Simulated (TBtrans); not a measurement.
# Eigenchannels: dicyanobenzene between two carbon chains

The transmission of dicyanobenzene between two carbon chains is taken apart here into eigenchannels, independent ways through the junction (PBE in SIESTA and TBtrans, DZP basis). They are numbered by size at each energy, so that one number can stand for different waves at different energies. The atoms stand where they were built, without relaxation. Both spins are treated alike.

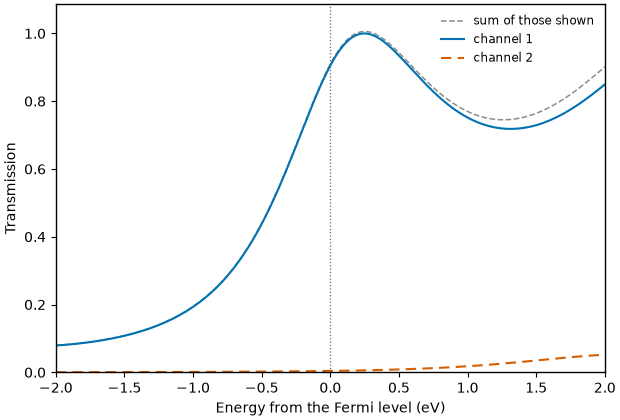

At the Fermi level channel 1, channel 2 and channel 3 pass 0.91, 0.00 and 0.00 of an electron wave for each spin; at low temperature practically all the current takes one of them. The leads are straight, evenly spaced chains, which a free chain of such atoms needn't be.

Values given without a source come from calculations.

Cost of the run (TBtrans, transmission, PBE, H2C12N, 30 atoms, k-mesh 1×1×2, basis DZP, transverse mesh 1×1): 3.8 s of wall time on 2 MPI ranks of Intel Xeon 6975P-C (Granite Rapids), shared host. The earlier runs whose files it reads are not counted.
